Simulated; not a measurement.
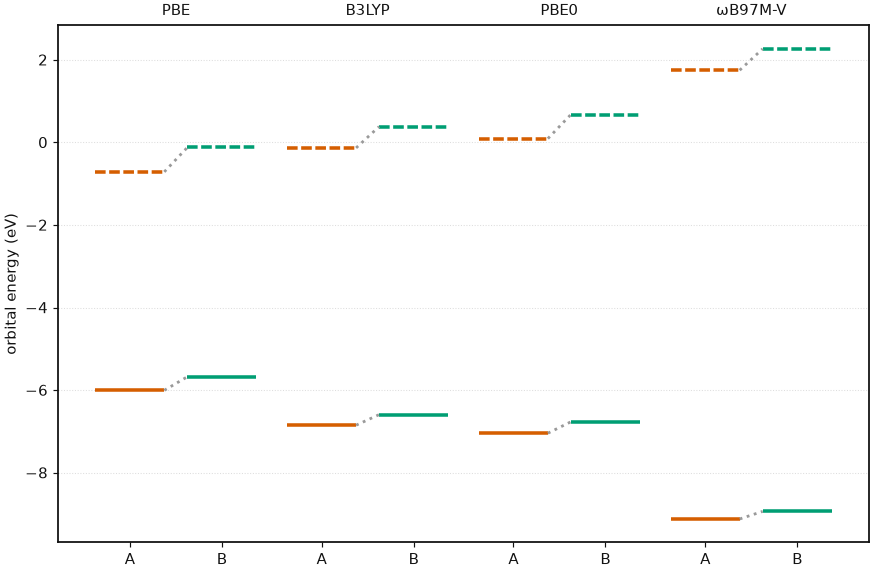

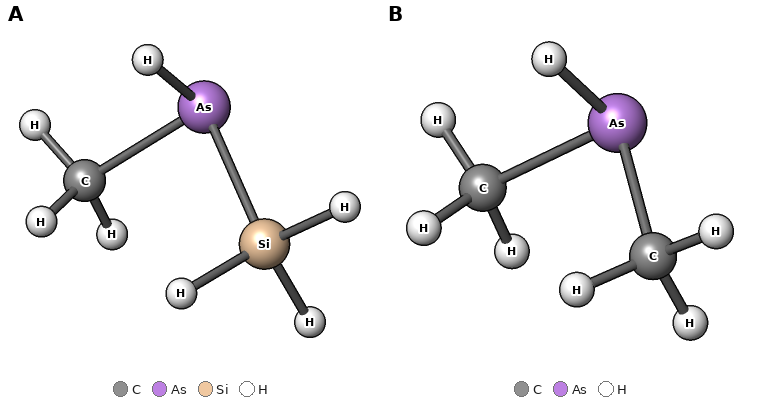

One change: A, CH₇AsSi (SMILES C[AsH][SiH3]), becomes B, C₂H₇As (SMILES C[AsH]C). SiH₃ on As is replaced by CH₃. HOMO (solid) and LUMO (dashed) computed in def2-TZVPP at PBE0-D4/def2-TZVP geometries, both minima by their frequencies, gas phase. Empty levels above zero depend strongly on the basis.

### What does the change do to HOMO and LUMO?

PBE: the HOMO rises by 0.33 eV, the LUMO rises by 0.59 eV, and the separation goes from 5.29 to 5.55 eV. B3LYP: the HOMO rises by 0.26 eV, the LUMO rises by 0.52 eV, and the separation goes from 6.72 to 6.98 eV. PBE0: the HOMO rises by 0.28 eV, the LUMO rises by 0.58 eV, and the separation goes from 7.13 to 7.44 eV. ωB97M-V: the HOMO rises by 0.18 eV, the LUMO rises by 0.52 eV, and the separation goes from 10.87 to 11.20 eV.

### Do the functionals agree on the effect?

They agree on the direction for both levels; the HOMO shift lies between 0.18 and 0.33 eV and the LUMO shift between 0.52 and 0.59 eV, while the separations themselves differ by up to 5.6 eV between functionals.
